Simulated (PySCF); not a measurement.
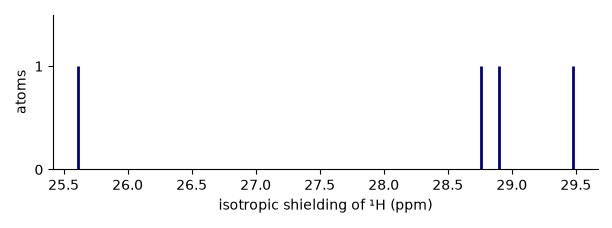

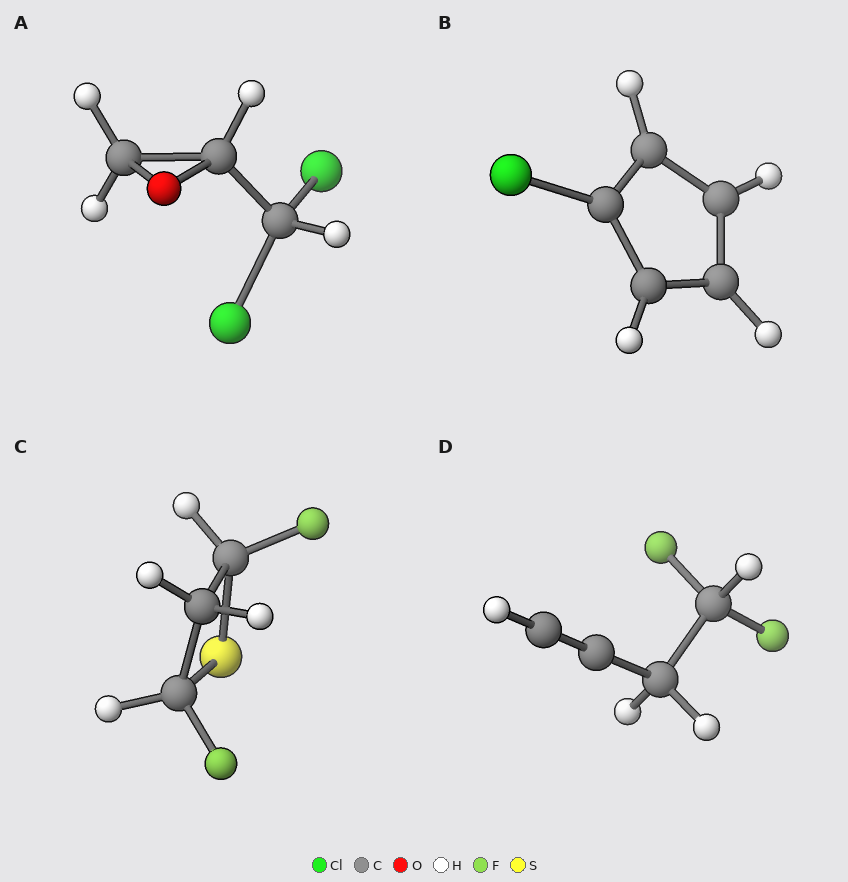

The sticks are computed shieldings of one of the molecules, for one fixed geometry (PBE0-D3(BJ)/def2-SVP) with near-equal lines merged to their mean. Low shielding means a high chemical shift. Method: GIAO ωB97X-D/pcSseg-2 NMR shielding, non-relativistic, gas phase (PySCF 2.14.0).

Question: Match the spectrum to a structure.

Answer: D, `C#CCC(F)F`. Its 4 H atoms give lines at 25.61, 28.76, 28.90, 29.48 ppm.

Time and hardware: 4 timed runs behind this (wB97X-D/pcSseg-2 NMR shielding; inputs of 10 atoms) took 30 to 44 s of wall time each, on one thread (processor not recorded).
